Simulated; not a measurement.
**ScAl3N4: geometry relaxation**

- system: ScAl3N4 (8 atoms in the cell)
- method: DFT PBEsol, scalar-relativistic, plane waves, PAW, no spin polarisation

It belongs to a series of runs on one base structure; here: cell and atoms relaxed tightly for response. Figures and captions count atoms from 1; the log counts them from 0 in places.

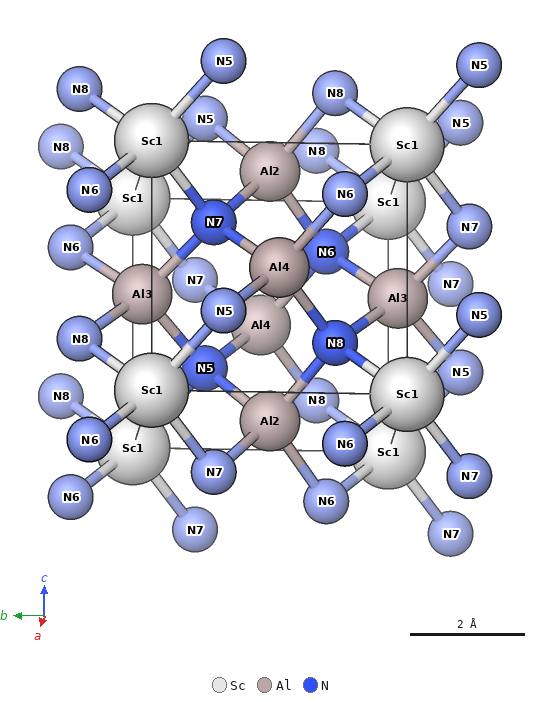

The input geometry (ball-and-stick view of the cell of the calculation, seen at an oblique angle; neighbours outside the cell are drawn fainter; atoms are numbered from 1 in the order of the input).

**Input**
```yaml
crystal:
  lattice:
    - [4.4981354176, 0.0, 0.0]
    - [0.0, 4.4981354176, 0.0]
    - [0.0, 0.0, 4.4981354176]
  atoms:
    - { symbol: Sc, position: [0.0, 0.0, 0.0] }
    - { symbol: Al, position: [0.5, 0.5, 0.0] }
    - { symbol: Al, position: [0.5, 0.0, 0.5] }
    - { symbol: Al, position: [0.0, 0.5, 0.5] }
    - { symbol: "N", position: [0.7374655595, 0.7374655595, 0.2625344405] }
    - { symbol: "N", position: [0.7374655595, 0.2625344405, 0.7374655595] }
    - { symbol: "N", position: [0.2625344405, 0.7374655595, 0.7374655595] }
    - { symbol: "N", position: [0.2625344405, 0.2625344405, 0.2625344405] }
basis:
  ecutwfc: 420
kpoints:
  mp_grid: { grid: [6, 6, 6] }
hamiltonian:
  xc: pbesol
scf:
  occupations: { method: fixed }
output:
  forces: true
  stress: true
  eigenvalues: true
relax:
  adjacent_minimum: "off"
  f_tol: 0.001
  max_steps: 60
  cell: { stress_tol: 0.01 }
```

Run as:
```bash
dft run input.yaml --threads 2 --pin off --max-ram 6144MiB --backend cpu --events-out ev --progress --plain --runs-dir out
```

**Output**
```
Engine: dft, x86_64-unknown-linux-gnu
Pseudopotentials: kind: paw
Pseudopotential: Sc, paw, valence charge 11, recommended cutoff 420 eV (normal), Sc.paw
Pseudopotential: Al, paw, valence charge 3, recommended cutoff 420 eV (normal), Al.paw
Pseudopotential: N, paw, valence charge 5, recommended cutoff 420 eV (normal), N.paw
Functional definition: PBEsol
  exchange = pbesol_x
  correlation = pbesol_c
Crystal: 8 atoms, lattice volume = 91.012 Å³
Basis set: ecut = 420 eV, 1791 PW (Γ), exchange–correlation on 64×64×64 points (8 copies of the dense FFT grid, shifted against one another)
Bands: 28, of which v1, the nominal top of the filled ones, is band 20 counted from 1 (19 counted from 0)
Symmetry: 24 space group operations
Space group: P-43m (ITA 215), of the structure as read, at distance tolerance 4.5e-5 Å
k-points: 20 of 216 (time reversal used)
Non-local potential: Sc, projectors of the file, l = 0: 3, l = 1: 2, l = 2: 3, l = 3: 1
Non-local potential: Al, projectors of the file, l = 0: 2, l = 1: 2, l = 2: 1
Non-local potential: N, projectors of the file, l = 0: 2, l = 1: 2, l = 2: 1
PAW form: soft (Blöchl's): semilocal exchange-correlation on the pseudo side does not see the compensation charge
PAW frozen core: Sc, regenerated for the run's functional, and the local potential with it (the file was generated under x = pbe(κ = 0.804, μ = 0.2195149727645171), c = pbe(β = 0.06672455060314922))
PAW frozen core: Al, regenerated for the run's functional, and the local potential with it (the file was generated under x = pbe(κ = 0.804, μ = 0.2195149727645171), c = pbe(β = 0.06672455060314922))
PAW frozen core: N, regenerated for the run's functional, and the local potential with it (the file was generated under x = pbe(κ = 0.804, μ = 0.2195149727645171), c = pbe(β = 0.06672455060314922))
PAW one-centre angular grid: Sc, 590 points (default); XC on 64 Gauss nodes
PAW one-centre angular grid: Al, 110 points (default); XC on 64 Gauss nodes
PAW one-centre angular grid: N, 110 points (default); XC on 64 Gauss nodes
Initial density: superposition of atomic densities (neutral atoms: chi_scale 0, normalization atom), corrected by the library's trained network
Initial wavefunctions: pseudopotential atomic-orbital guess
Functional: x = pbesol(κ = 0.804, μ = 0.12345679012345678), c = pbesol(β = 0.046)
SCF iter   1: F=—  HF=-5210.373179 eV  |F-HF|=—  |Δ(HF+E_count)|=         —  Δρ=1.02e-2  dr2=1.01e-1  ethr=1.77e-3  ⟨swp⟩=4.3  Hψ=2337  notcnv=0  defer=107
preconditioner: auto → Resta (q_TF=auto, 2.379 Å⁻¹)  ε∞=5.3  [insulator: Δε(μ)=3.057 eV  Ē_g=10.672 eV  n_scr=18 (ndim 8)  ℏωp=22.0 eV  f_vac=0.000  ε∞_Penn≈5.3]
SCF iter   2: F=—  HF=-5210.345806 eV  |F-HF|=—  |Δ(HF+E_count)|=   2.74e-2  Δρ=2.21e-3  dr2=6.13e-3  ethr=2.53e-4  ⟨swp⟩=2.2  Hψ=973  notcnv=0  defer=116
SCF iter   3: F=—  HF=-5210.344590 eV  |F-HF|=—  |Δ(HF+E_count)|=   1.22e-3  Δρ=1.04e-3  dr2=1.18e-3  ethr=1.53e-5  ⟨swp⟩=2.4  Hψ=766  notcnv=0  defer=116
SCF iter   4: F=—  HF=-5210.344409 eV  |F-HF|=—  |Δ(HF+E_count)|=   1.81e-4  Δρ=3.37e-4  dr2=9.71e-5  ethr=2.94e-6  ⟨swp⟩=2.0  Hψ=753  notcnv=0  defer=114
SCF iter   5: F=—  HF=-5210.344320 eV  |F-HF|=—  |Δ(HF+E_count)|=   8.89e-5  Δρ=5.56e-5  dr2=3.11e-6  ethr=2.43e-7  ⟨swp⟩=1.8  Hψ=732  notcnv=0  defer=45
SCF iter   6: F=-5210.344321 eV  HF=-5210.344321 eV  |F-HF|=1.23e-8  |Δ(HF+E_count)|=   7.83e-7  Δρ=1.01e-5  dr2=8.20e-8  ethr=2.50e-10  ⟨swp⟩=9.7  Hψ=3042  notcnv=0
SCF 1 converged in 6 iterations: F = -5210.344321 eV  dr2 = 8.20e-8
  greatest PAW one-centre occupation: 0.998 electrons in one spin orbital (limit 2), on the Sc atom at site 0 (counted from 0), in its partial waves of l = 0
relax step   1: F+E_penalty+E_count = -5210.34432125 eV  Δ(F+E_penalty+E_count) = +0.000e0 eV  max|allowed force component| = 2.001e-4 eV/Å  Δτ_max = 0.0000 Å  P = -0.009 GPa  Ω = 91.012 Å³  (6 SCF iters, dr2 threshold 1.00e-7 eV, accepted)
Initial density: handed on by an earlier stage of this run
Initial wavefunctions: pseudopotential atomic-orbital guess (no wavefunctions were taken with the density)
iter 1 solved again at ethr=1.26e-7 eV; its pass at ethr=3.10e-3 eV (dr2=5.05e-5 eV) is discarded
SCF iter   1: F=—  HF=-5210.344413 eV  |F-HF|=—  |Δ(HF+E_count)|=         —  Δρ=1.00e-5  dr2=7.62e-8  ethr=1.26e-7  ⟨swp⟩=2.1  Hψ=3492  notcnv=0  defer=117
preconditioner: auto → Resta (q_TF=auto, 2.379 Å⁻¹)  ε∞=5.2  [insulator: Δε(μ)=3.177 eV  Ē_g=10.721 eV  n_scr=18 (ndim 8)  ℏωp=22.0 eV  f_vac=0.000  ε∞_Penn≈5.2]
SCF iter   2: F=—  HF=-5210.344321 eV  |F-HF|=—  |Δ(HF+E_count)|=   9.15e-5  Δρ=5.50e-6  dr2=2.45e-8  ethr=1.91e-10  ⟨swp⟩=2.0  Hψ=837  notcnv=0  defer=91
SCF iter   3: F=—  HF=-5210.344321 eV  |F-HF|=—  |Δ(HF+E_count)|=   5.40e-9  Δρ=2.28e-6  dr2=5.02e-9  ethr=6.13e-11  ⟨swp⟩=2.0  Hψ=748  notcnv=0  defer=91
SCF iter   4: F=—  HF=-5210.344321 eV  |F-HF|=—  |Δ(HF+E_count)|=  3.87e-10  Δρ=4.72e-7  dr2=1.95e-10  ethr=1.25e-11  ⟨swp⟩=2.0  Hψ=757  notcnv=0  defer=91
SCF iter   5: F=—  HF=-5210.344321 eV  |F-HF|=—  |Δ(HF+E_count)|=  1.00e-11  Δρ=1.20e-7  dr2=1.35e-11  ethr=1.00e-12  ⟨swp⟩=2.1  Hψ=864  notcnv=0  defer=91
SCF iter   6: F=-5210.344321 eV  HF=-5210.344321 eV  |F-HF|=9.09e-13  |Δ(HF+E_count)|=  1.82e-12  Δρ=2.70e-8  dr2=4.12e-13  ethr=1.00e-12  ⟨swp⟩=10.9  Hψ=2992  notcnv=0
SCF 2 converged in 6 iterations: F = -5210.344321 eV  dr2 = 4.12e-13
relax step   2: F+E_penalty+E_count = -5210.34432126 eV  Δ(F+E_penalty+E_count) = -1.931e-8 eV  max|allowed force component| = 1.919e-4 eV/Å  Δτ_max = 0.0000 Å  P = -0.008 GPa  Ω = 91.012 Å³  stress off target by 8.50e-3 GPa  SCF on the basis re-selected at this cell (its energy is not comparable with the rows above)  (6 SCF iters)
```

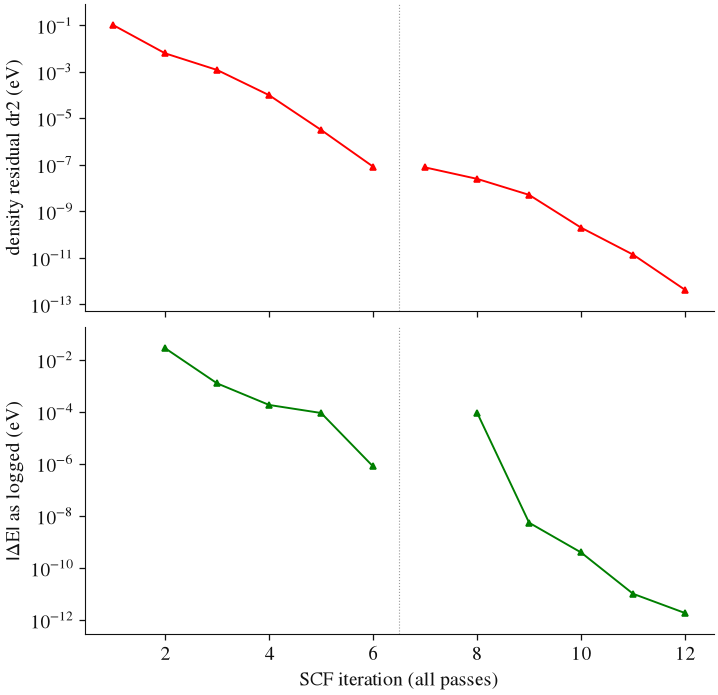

Convergence of the self-consistent field: density residual dr2 and size of the energy change against the SCF iteration. The dotted lines part the SCF passes of the relaxation: geometry steps, rejected trials and re-solves on a re-selected basis. The passes take 6 and 6 iterations.

```
basis re-selected at this cell: Δ(F+E_penalty+E_count) = -1.931e-8 eV, ΔP = +0.001 GPa vs the last step (what re-selecting the basis moved, of the pressure what is left beyond the Pulay correction that the steps carried, after the strain that the cell walked since its last selection, with what the two solves' SCF thresholds leave and, on support functions, any second-order correction that the steps lacked; it is no measure of the basis error at this ecutwfc). This SCF's stress stands 8.50e-3 GPa from its target on what of the cell is left free (relax.cell.stress_tol is 1.00e-2 GPa) and its largest allowed force component is 1.92e-4 eV/Å (relax.f_tol is 1.00e-3 eV/Å): within both
SCF converged after 6 iterations
Free energy (F): -5210.344321 eV
Harris-Foulkes:  -5210.344321 eV  (|F-HF|=9.09e-13)
Internal energy: -5210.344321 eV  (E = F + TS)
E sigma→0 (E₀):  -5210.344321 eV
Fermi energy:    7.317979 eV
--- Per-component energies (eV) ---
  E_band       = -101.149960
  E_kinetic    = 869.368961
  E_local      = -1836.709043  (includes V_loc(G=0)·N_el)
  E_nonlocal   = 294.495715
  E_hartree    = 652.004129
  E_xc         = -465.991227
  E_vxc        = -528.460202  (∫ρ·V_xc dr)
  E_paw        = -2786.849996  (= ΣΔE_a)
  E_vpaw       = -203.854032  (= ΣTr[D̂ρ^β])
  E_aug_tail   = 0.000386  (compensation charges beyond the density's cutoff)
  E_ewald      = -1936.962084
  E_core_change = 0.298837  (= ΣΔE_core)
  E_smearing   = -0.000000  (= −TS)
  E_closure    = -0.000000  (closes the sum)
  Σ components = -5210.344321   (vs F -5210.344321, Δ=0.00e0)
--- Forces (eV/Å), atoms counted from 1 ---
  atom   1  Sc    -0.00000000     0.00000000    -0.00000000
  atom   2  Al    -0.00000000     0.00000000    -0.00000000
  atom   3  Al    -0.00000000     0.00000000    -0.00000000
  atom   4  Al    -0.00000000     0.00000000     0.00000000
  atom   5  N     -0.00019195    -0.00019195     0.00019195
  atom   6  N     -0.00019195     0.00019195    -0.00019195
  atom   7  N      0.00019195    -0.00019195    -0.00019195
  atom   8  N      0.00019195     0.00019195     0.00019195
  max |Σ_I F_I| component: 2.58e-16 eV/Å
--- Stress (GPa, compression-positive) ---
       -0.008498      -0.000000       0.000000
        0.000000      -0.008498      -0.000000
       -0.000000      -0.000000      -0.008498
  P = ⅓ Tr σ = -0.0085 GPa (-0.085 kbar)
--- Band table (eV; the first three rows and the last of 20) ---
  k-point 0: bands = ["-38.9968", "-17.9148", "-17.9148", "-17.9148", "-6.8872", "-4.5070", "-4.5070", "-4.5070", "2.2809", "2.2809", "4.5212", "5.4461", "5.4461", "5.4461", "6.2485", "6.2485", "6.2485", "6.8637", "6.8637", "6.8637", "10.4946", "10.4946", "10.4946", "10.8917", "12.1575", "12.1575", "16.1734", "16.1734"]
  k-point 1: bands = ["-38.9968", "-17.9190", "-17.9144", "-17.9144", "-6.7601", "-4.7027", "-4.5051", "-4.5051", "2.4265", "2.4984", "4.5446", "5.1280", "5.2808", "5.2808", "5.9901", "6.2067", "6.2067", "6.6089", "6.9453", "6.9453", "10.6821", "10.8346", "10.8346", "11.5158", "12.2798", "12.4146", "15.8958", "16.1897"]
  k-point 2: bands = ["-38.9966", "-17.9273", "-17.9134", "-17.9134", "-6.4059", "-5.1873", "-4.5013", "-4.5013", "2.8434", "3.0952", "4.4052", "4.6098", "5.0519", "5.0519", "5.0941", "5.9884", "5.9884", "6.4129", "7.1938", "7.1938", "11.3251", "11.4907", "11.4907", "12.4004", "12.7938", "12.8786", "15.2760", "16.3592"]
  k-point 19: bands = ["-38.9958", "-17.9251", "-17.9251", "-17.9251", "-5.1261", "-5.1261", "-5.1261", "-5.0361", "2.0118", "2.0118", "2.0118", "3.6235", "6.4025", "6.4025", "6.6647", "6.6647", "6.6647", "7.0192", "7.0192", "7.0192", "12.5691", "12.5691", "13.2599", "13.2599", "13.2599", "14.7134", "14.7134", "14.7134"]
--- Relaxed structure (1 steps of the walk, 1 accepted, 1 SCFs on fresh bases) ---
  F+E_penalty+E_count = -5210.34432126 eV   max|allowed force component| = 1.919e-4 eV/Å   (the final SCF, on the basis selected at the relaxed cell)
  cell:  # Å, volume = 91.0118 Å³
    - [4.4981354176, 0.0, 0.0]
    - [0.0, 4.4981354176, 0.0]
    - [0.0, 0.0, 4.4981354176]
  atoms:
    - { symbol: Sc, position: [0.0, 0.0, 0.0] }
    - { symbol: Al, position: [0.5, 0.5, 0.0] }
    - { symbol: Al, position: [0.5, 0.0, 0.5] }
    - { symbol: Al, position: [0.0, 0.5, 0.5] }
    - { symbol: N, position: [0.7374655595, 0.7374655595, 0.2625344405] }
    - { symbol: N, position: [0.7374655595, 0.2625344405, 0.7374655595] }
    - { symbol: N, position: [0.2625344405, 0.7374655595, 0.7374655595] }
    - { symbol: N, position: [0.2625344405, 0.2625344405, 0.2625344405] }
```

**Trajectory as extended XYZ (Å, eV, eV/Å), 2 frames, from step=1 to step=2**
```
8
Lattice="4.4981 0.0000 0.0000 0.0000 4.4981 0.0000 0.0000 0.0000 4.4981" Properties=species:S:1:pos:R:3:forces:R:3 step=1 energy=-5210.34432 pressure_GPa=-0.01
Sc    0.0000    0.0000    0.0000    0.0000   0.0000   0.0000
Al    2.2491    2.2491    0.0000    0.0000   0.0000   0.0000
Al    2.2491    0.0000    2.2491    0.0000   0.0000   0.0000
Al    0.0000    2.2491    2.2491    0.0000   0.0000   0.0000
N     3.3172    3.3172    1.1809   -0.0002  -0.0002   0.0002
N     3.3172    1.1809    3.3172   -0.0002   0.0002  -0.0002
N     1.1809    3.3172    3.3172    0.0002  -0.0002  -0.0002
N     1.1809    1.1809    1.1809    0.0002   0.0002   0.0002
8
Lattice="4.4981 0.0000 0.0000 0.0000 4.4981 0.0000 0.0000 0.0000 4.4981" Properties=species:S:1:pos:R:3:forces:R:3 step=2 energy=-5210.34432 pressure_GPa=-0.01
Sc    0.0000    0.0000    0.0000    0.0000   0.0000   0.0000
Al    2.2491    2.2491    0.0000    0.0000   0.0000   0.0000
Al    2.2491    0.0000    2.2491    0.0000   0.0000   0.0000
Al    0.0000    2.2491    2.2491    0.0000   0.0000   0.0000
N     3.3172    3.3172    1.1809   -0.0002  -0.0002   0.0002
N     3.3172    1.1809    3.3172   -0.0002   0.0002  -0.0002
N     1.1809    3.3172    3.3172    0.0002  -0.0002  -0.0002
N     1.1809    1.1809    1.1809    0.0002   0.0002   0.0002
```

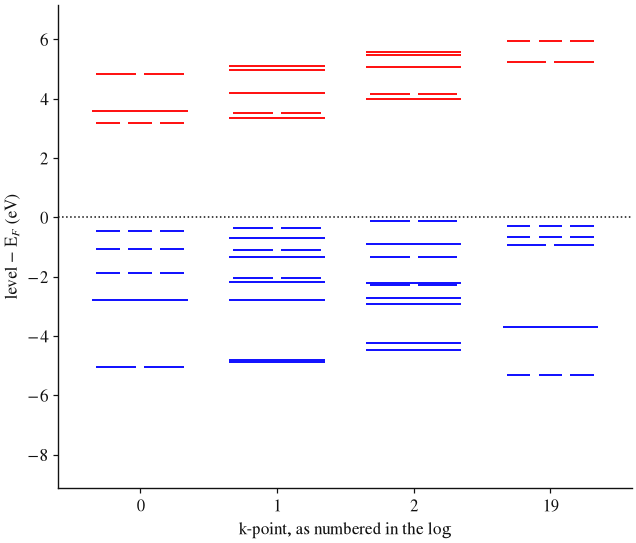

Kohn–Sham levels near the Fermi level (dotted) at the few k-points that the log prints; levels within 0.02 eV of each other stand side by side. Among these points the highest filled and lowest empty levels are 3.30 eV apart; the gap on the full mesh, 3.18 eV, has an edge at a point that isn't printed.

**Results in brief**

```tsv
quantity	value
outcome	converged
space group (tolerance 0.01 Å)	P-43m (215)
electrons treated	40
free energy	−5210.3443 eV
Fermi energy	7.318 eV
gap on the k-point mesh	3.18 eV
pressure	−0.01 GPa
final volume	91.01 Å³
largest force (length of the vector) at the end	under 0.001 eV/Å
final cell	a = 4.498 Å, b = 4.498 Å, c = 4.498 Å, α = 90.00°, β = 90.00°, γ = 90.00°
hardware	2 threads of Intel Xeon @ 2.50GHz (Skylake/Cascade Lake), 32 GiB of memory available, shared host
wall time	5.9 s (CPU time 11 s)
peak memory	0.42 GiB
```
